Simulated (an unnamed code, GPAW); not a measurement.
# Cutoff, mesh and smearing for blue phosphorene bilayer, AA, part 2 of 3

How do cutoff, mesh, smearing and the dipole layer change the work function of blue phosphorene bilayer, AA? Where a layer proves gapped, the work function hangs on where the smearing puts the Fermi level, and the band edges take its place.

GPAW 26.7.0 and the unnamed code; unnamed-code plane waves; layer without images along its normal, relaxation of atoms and in-plane cell, with D3(BJ) dispersion (the session's first sound run).

So far. Step 2 (Relaxing the atoms): The relaxation lowered the energy of the cell by 0.00778 eV.

### 3. The slab's potential

The work function is the vacuum plateau of the electrostatic potential less the Fermi level; a dipole layer lets the two faces have plateaus of their own.

This step: GPAW, PAW setups; slab in vacuum (GPAW 26.7.0).

The cell differs from the one that the last finished run ended in (c 35.160 → 23.613 Å).

Contents of run.py:

```python
import json
import numpy as np
from ase import Atoms
from gpaw import GPAW, PW

slab = Atoms(
    ['P', 'P', 'P', 'P'],
    positions=[
        [1.62684, 0.93926, 9.00000],
        [0.00000, 1.87851, 10.24509],
        [1.62684, 0.93926, 13.36810],
        [0.00000, 1.87851, 14.61319]],
    cell=[[3.25368, 0.0, -0.0], [-1.62684, 2.81777, -0.0], [-0.0, -0.0, 23.6132]],
    pbc=[True, True, False])

slab.calc = GPAW(mode=PW(400), xc='PBE', kpts={'size': (12, 12, 1), 'gamma': True},
                 occupations={'name': 'fermi-dirac', 'width': 0.05}, nbands='140%',
                 convergence={'density': 1e-05}, maxiter=200,
                 poissonsolver={'dipolelayer': 'xy'},
                 symmetry={'tolerance': 1e-3}, txt='slab.txt')
result = {}
energy = slab.get_potential_energy()
fermi = slab.calc.get_fermi_level()
v = slab.calc.get_electrostatic_potential().mean((0, 1)) - fermi
n = slab.calc.get_pseudo_density().mean((0, 1))
L = slab.cell[2, 2]
z = np.arange(len(v)) * L / len(v)
low, high = slab.positions[:, 2].min(), slab.positions[:, 2].max()
below, above = np.interp([low - 6.8, high + 6.8], z, v)
slopes = [np.interp(x, z, np.gradient(v, z)) for x in (low - 6.8, high + 6.8)]
eps = np.array([[slab.calc.get_eigenvalues(k, s) for k in range(len(slab.calc.get_ibz_k_points()))]
                for s in range(slab.calc.get_number_of_spins())]) - fermi
top, bottom = eps[eps < 0].max(), eps[eps > 0].min()
dipole = slab.get_dipole_moment()[2]
print(f'energy {energy:.4f} eV, Fermi level {fermi:.4f} eV, dipole {dipole:.5f} e A')
print(f'potential 6.8 A off the faces, from the Fermi level: lower {below:.4f} eV, upper {above:.4f} eV')
print(f'slope of the potential there: lower {slopes[0]:.5f}, upper {slopes[1]:.5f} eV/A')
print(f'nearest levels on the mesh: {top:.4f} and {bottom:.4f} eV')
print('magnetic moment', round(slab.get_magnetic_moment(), 3))
result.update(energy=energy, fermi=fermi, dipole=dipole, below=below, above=above, slopes=slopes, edges=[top, bottom],
              z=z.tolist(), v=v.tolist(), n=n.tolist(), positions=slab.positions.tolist(),
              forces=slab.get_forces(apply_constraint=False).tolist(), moments=slab.get_magnetic_moments().tolist())
json.dump(result, open('result.json', 'w'))
```

On the command line:

```sh
OMP_NUM_THREADS=1 OPENBLAS_NUM_THREADS=1 python run.py
```

The program printed:

```text
energy -21.2188 eV, Fermi level -0.9664 eV, dipole -0.00008 e A
potential 6.8 A off the faces, from the Fermi level: lower 4.9854 eV, upper 4.9876 eV
slope of the potential there: lower 0.00009, upper -0.00009 eV/A
nearest levels on the mesh: -0.5076 and 0.4225 eV
magnetic moment 0.0
```

Numbers from this step:

| Property | Result |
| --- | --- |
| dipole along the normal | -7.51e-5 e·Å |
| levels nearest the Fermi level on the mesh | -0.5076, 0.4225 eV from the Fermi level |
| upper work function | 4.988 eV |
| lower work function | 4.985 eV |
| upper ionisation energy | 5.495 eV |

The electrostatic potential energy of an electron (without an applied field's), less the Fermi level, planar mean oscillates, so the rows of the table below give means over windows of 2.5 Å about each position, cut where the curve ends. Its maxima inside the range that stand out by 2 % of the span (Å: eV): 9.6: -9.58, 11.8: 3.88, 14.0: -9.58. Its minima: 9.1: -16.6, 10.2: -16.8, 13.4: -16.8, 14.5: -16.6.

Table of electrostatic potential energy of an electron (without an applied field's), less the Fermi level, planar mean by z; means over each step:

```
z (Å)  electrostatic potential energy of an electron (without an applied field's), less the Fermi level, planar mean (eV)
  0.0                                                                                                                4.99
  2.5                                                                                                                4.99
  5.0                                                                                                                4.98
  7.5                                                                                                                1.99
 10.0                                                                                                               -10.6
 12.5                                                                                                               -3.39
 15.0                                                                                                               -5.93
 17.5                                                                                                                4.92
 20.0                                                                                                                4.99
 22.5                                                                                                                4.99
```

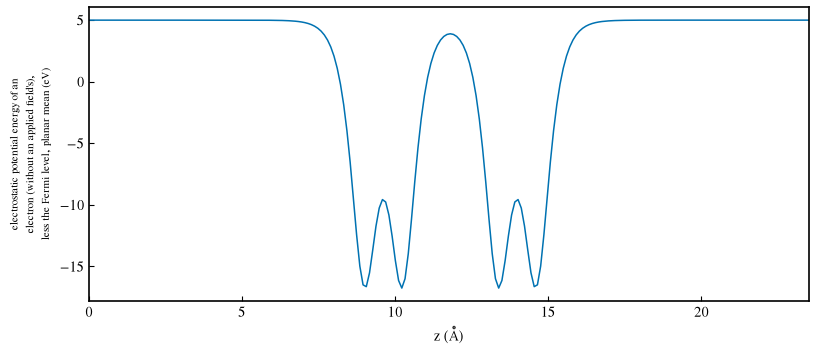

Electrostatic potential energy of an electron (without an applied field's), less the Fermi level, planar mean, plotted against z.

The pseudo valence density, planar mean by z:

```
z (Å)  pseudo valence density, planar mean (e/Å³)
  5.0                                      3.1e-5
  7.5                                      0.0320
 10.0                                       0.396
 12.5                                       0.161
 15.0                                       0.292
 17.5                                      6.1e-4
 20.0                                      1.0e-6
```

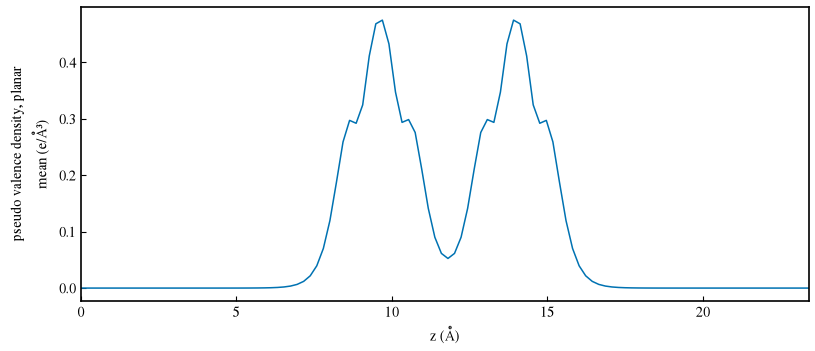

Pseudo valence density, planar mean, plotted against z.

Force by atom:

```
atom  x (eV/Å)  y (eV/Å)  z (eV/Å)   size
  P1     0.000     0.000    -0.134  0.134
  P2     0.000     0.000    -0.026  0.026
  P3     0.000     0.000     0.026  0.026
  P4     0.000     0.000     0.134  0.134
```

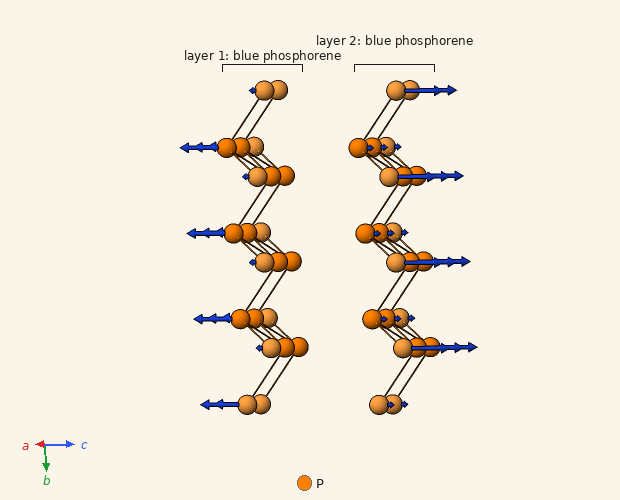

Force as arrows, the longest 0.134 eV/Å. 2×3×1 cells are drawn. Some periodic images of atoms are drawn too.

The layer is gapped, so the Fermi level lies somewhere inside the gap, set by smearing and numerics, and these work functions are no property of the material; the band edges below the vacuum level are. The potential is flat to 8.5e-5 eV/Å where it is read, so the vacuum is wide enough. The geometry is the other program's minimum (found with a dispersion term); here the largest force on a free atom is 0.13 eV/Å.

### 4. Cutoff 200

The cutoff limits how sharply the smooth valence waves can vary, which tells mostly near the atoms.

run.py: that of step 3 with these lines changed.

```diff
@@ -15,3 +15,3 @@
 
-slab.calc = GPAW(mode=PW(400), xc='PBE', kpts={'size': (12, 12, 1), 'gamma': True},
+slab.calc = GPAW(mode=PW(200), xc='PBE', kpts={'size': (12, 12, 1), 'gamma': True},
                  occupations={'name': 'fermi-dirac', 'width': 0.05}, nbands='140%',
```

The program printed:

```text
energy -21.1609 eV, Fermi level -0.9628 eV, dipole -0.00008 e A
potential 6.8 A off the faces, from the Fermi level: lower 4.9829 eV, upper 4.9850 eV
slope of the potential there: lower 0.00022, upper -0.00022 eV/A
nearest levels on the mesh: -0.5097 and 0.4239 eV
magnetic moment 0.0
```

The run finished. A setting was moved off its sound value on purpose, so it serves as a test and not as the result.

The fault put into the input: a cutoff under that of the base run: the energy of the cell lies 0.058 eV from the base value, and the gap on the mesh is 0.934 eV against 0.930 (ecut = 200).

The two runs compared:

```
                    quantity  this run  sound run  difference
    upper work function (eV)    4.9850     4.9876    -0.00252
    lower work function (eV)    4.9829     4.9854    -0.00251
upper ionisation energy (eV)    5.4948     5.4951     -3.5e-4
```

### 5. Cutoff 300

The cutoff limits how sharply the smooth valence waves can vary, which tells mostly near the atoms.

run.py: that of step 4 with these lines changed.

```diff
@@ -15,3 +15,3 @@
 
-slab.calc = GPAW(mode=PW(200), xc='PBE', kpts={'size': (12, 12, 1), 'gamma': True},
+slab.calc = GPAW(mode=PW(300), xc='PBE', kpts={'size': (12, 12, 1), 'gamma': True},
                  occupations={'name': 'fermi-dirac', 'width': 0.05}, nbands='140%',
```

The program printed:

```text
energy -21.2042 eV, Fermi level -0.9662 eV, dipole -0.00008 e A
potential 6.8 A off the faces, from the Fermi level: lower 4.9853 eV, upper 4.9875 eV
slope of the potential there: lower 0.00008, upper -0.00008 eV/A
nearest levels on the mesh: -0.5076 and 0.4224 eV
magnetic moment 0.0
```

The run finished. A setting was moved off its sound value on purpose, so it serves as a test and not as the result.

The fault put into the input: a cutoff under that of the base run: the energy of the cell lies 0.015 eV from the base value, and the gap on the mesh is 0.930 eV against 0.930 (ecut = 300).

The two runs compared:

```
                    quantity  this run  sound run  difference
    upper work function (eV)    4.9875     4.9876     -6.7e-5
    lower work function (eV)    4.9853     4.9854     -6.7e-5
upper ionisation energy (eV)    5.4951     5.4951     -5.3e-5
```

### 6. Cutoff 700: ecut = 700

The cutoff limits how sharply the smooth valence waves can vary, which tells mostly near the atoms.

run.py: that of step 5 with these lines changed.

```diff
@@ -15,3 +15,3 @@
 
-slab.calc = GPAW(mode=PW(300), xc='PBE', kpts={'size': (12, 12, 1), 'gamma': True},
+slab.calc = GPAW(mode=PW(700), xc='PBE', kpts={'size': (12, 12, 1), 'gamma': True},
                  occupations={'name': 'fermi-dirac', 'width': 0.05}, nbands='140%',
```

The program printed:

```text
energy -21.2280 eV, Fermi level -0.9666 eV, dipole -0.00008 e A
potential 6.8 A off the faces, from the Fermi level: lower 4.9855 eV, upper 4.9876 eV
slope of the potential there: lower 0.00008, upper -0.00008 eV/A
nearest levels on the mesh: -0.5073 and 0.4224 eV
magnetic moment 0.0
```

This step gave:

- levels nearest the Fermi level on the mesh: -0.5073, 0.4224 eV from the Fermi level

The electrostatic potential energy of an electron (without an applied field's), less the Fermi level, planar mean oscillates, so the rows of the table below give means over windows of 1 Å about each position, cut where the curve ends. Its maxima inside the range that stand out by 2 % of the span (Å: eV): 9.6: -9.55, 11.8: 3.88, 14.0: -9.55. Its minima: 9.0: -16.7, 10.2: -16.7, 13.4: -16.7, 14.6: -16.7.

Electrostatic potential energy of an electron (without an applied field's), less the Fermi level, planar mean against z; means over each step:

```
z (Å)  electrostatic potential energy of an electron (without an applied field's), less the Fermi level, planar mean (eV)
    0                                                                                                                4.99
    1                                                                                                                4.99
    2                                                                                                                4.99
    3                                                                                                                4.99
    4                                                                                                                4.99
    5                                                                                                                4.98
    6                                                                                                                4.97
    7                                                                                                                4.75
    8                                                                                                                1.22
    9                                                                                                               -12.9
   10                                                                                                               -13.2
   11                                                                                                               -1.99
   12                                                                                                                3.19
   13                                                                                                               -8.88
   14                                                                                                               -12.3
   15                                                                                                               -8.55
   16                                                                                                                3.68
   17                                                                                                                4.91
   18                                                                                                                4.98
   19                                                                                                                4.99
   20                                                                                                                4.99
   21                                                                                                                4.99
   22                                                                                                                4.99
   23                                                                                                                4.99
```

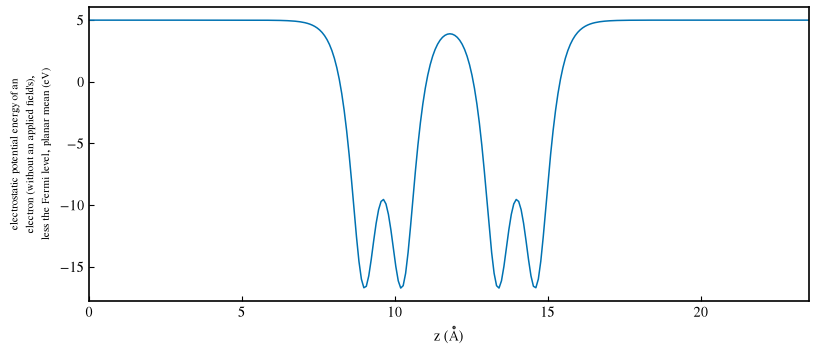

Electrostatic potential energy of an electron (without an applied field's), less the Fermi level, planar mean, plotted against z.

The pseudo valence density, planar mean by z:

```
z (Å)  pseudo valence density, planar mean (e/Å³)
  5.0                                      3.0e-5
  7.5                                      0.0313
 10.0                                       0.398
 12.5                                       0.161
 15.0                                       0.291
 17.5                                      6.2e-4
 20.0                                      7.8e-7
```

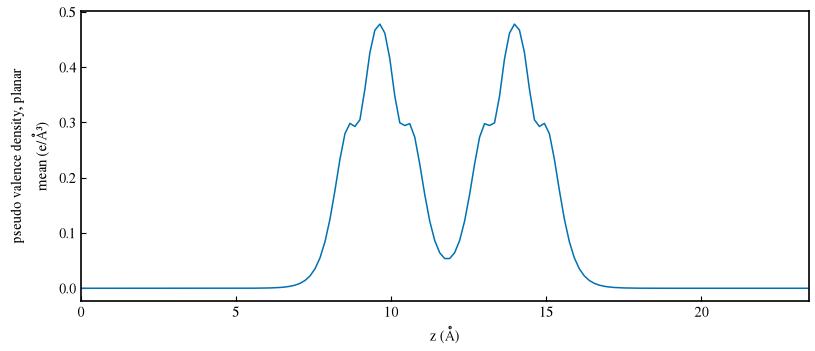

Pseudo valence density, planar mean against z.

Force by atom:

```
atom  x (eV/Å)  y (eV/Å)  z (eV/Å)   size
  P1     0.000     0.000    -0.134  0.134
  P2     0.000     0.000    -0.026  0.026
  P3     0.000     0.000     0.026  0.026
  P4     0.000     0.000     0.134  0.134
```

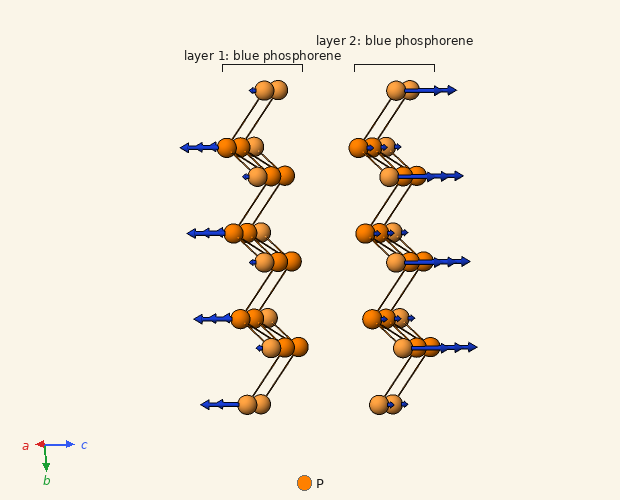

Force as arrows, the longest 0.134 eV/Å. 2×3×1 cells are drawn. Some periodic images of atoms are drawn too.

The highest filled level lies 0.507 eV under the Fermi level, so the ionisation energy from the upper face is 4.988 + 0.507 = 5.495 eV, against 5.495 eV in the base run.

### 7. K mesh 4×4

The mesh in the plane samples the bands: a metal's Fermi level needs it dense, and band edges must lie on it.

run.py: that of step 6 with these lines changed.

```diff
@@ -15,3 +15,3 @@
 
-slab.calc = GPAW(mode=PW(700), xc='PBE', kpts={'size': (12, 12, 1), 'gamma': True},
+slab.calc = GPAW(mode=PW(400), xc='PBE', kpts={'size': (4, 4, 1), 'gamma': True},
                  occupations={'name': 'fermi-dirac', 'width': 0.05}, nbands='140%',
```

The program printed:

```text
energy -20.8240 eV, Fermi level -0.9085 eV, dipole -0.00008 e A
potential 6.8 A off the faces, from the Fermi level: lower 4.9256 eV, upper 4.9278 eV
slope of the potential there: lower 0.00009, upper -0.00009 eV/A
nearest levels on the mesh: -0.6359 and 0.6651 eV
magnetic moment 0.0
```

The run finished with changed settings (kpts = [4, 4]); it serves as a test.

Side by side:

```
                    quantity  this run  sound run  difference
    upper work function (eV)    4.9278     4.9876     -0.0598
    lower work function (eV)    4.9256     4.9854     -0.0598
upper ionisation energy (eV)    5.5636     5.4951      0.0685
```

The two runs differ clearly in the upper ionisation energy: 5.56 eV against 5.50 eV.

### 8. K mesh 7×7

The mesh in the plane samples the bands: a metal's Fermi level needs it dense, and band edges must lie on it.

run.py: that of step 7 with these lines changed.

```diff
@@ -15,3 +15,3 @@
 
-slab.calc = GPAW(mode=PW(400), xc='PBE', kpts={'size': (4, 4, 1), 'gamma': True},
+slab.calc = GPAW(mode=PW(400), xc='PBE', kpts={'size': (7, 7, 1), 'gamma': True},
                  occupations={'name': 'fermi-dirac', 'width': 0.05}, nbands='140%',
```

The program printed:

```text
energy -21.1960 eV, Fermi level -0.9350 eV, dipole -0.00008 e A
potential 6.8 A off the faces, from the Fermi level: lower 4.9532 eV, upper 4.9554 eV
slope of the potential there: lower 0.00009, upper -0.00009 eV/A
nearest levels on the mesh: -0.5406 and 0.5358 eV
magnetic moment 0.0
```

The run finished with changed settings (kpts = [7, 7]); it serves as a test.

The two runs compared:

```
                    quantity  this run  sound run  difference
    upper work function (eV)    4.9554     4.9876     -0.0322
    lower work function (eV)    4.9532     4.9854     -0.0322
upper ionisation energy (eV)    5.4960     5.4951      8.6e-4
```

One result that differs is the lower work function, 4.95 eV against 4.99 eV.

### 9. K mesh 18×18: kpts = [18, 18]

The mesh in the plane samples the bands: a metal's Fermi level needs it dense, and band edges must lie on it.

run.py: that of step 8 with these lines changed.

```diff
@@ -15,3 +15,3 @@
 
-slab.calc = GPAW(mode=PW(400), xc='PBE', kpts={'size': (7, 7, 1), 'gamma': True},
+slab.calc = GPAW(mode=PW(400), xc='PBE', kpts={'size': (18, 18, 1), 'gamma': True},
                  occupations={'name': 'fermi-dirac', 'width': 0.05}, nbands='140%',
```

The program printed:

```text
energy -21.2193 eV, Fermi level -0.9559 eV, dipole -0.00008 e A
potential 6.8 A off the faces, from the Fermi level: lower 4.9749 eV, upper 4.9771 eV
slope of the potential there: lower 0.00009, upper -0.00009 eV/A
nearest levels on the mesh: -0.5182 and 0.4119 eV
magnetic moment 0.0
```

This step gave:

```
levels nearest the Fermi level on the mesh : -0.5182, 0.4119 eV from the Fermi level
upper work function                        : 4.977 eV
lower work function                        : 4.975 eV
```

The highest filled level lies 0.518 eV under the Fermi level, so the ionisation energy from the upper face is 4.977 + 0.518 = 5.495 eV, against 5.495 eV in the base run.

(Continued in part 3 of 3.)

[Logs are printed without paths, hosts, clocks, repeated set-up lines and the standing remarks that a program may print on its own settings, such as how far it seeks lower states.]

[Hosts, paths, dates, database ids (printed as entryN), source tags and the programs' standing remarks are cut or masked in the printed files.]
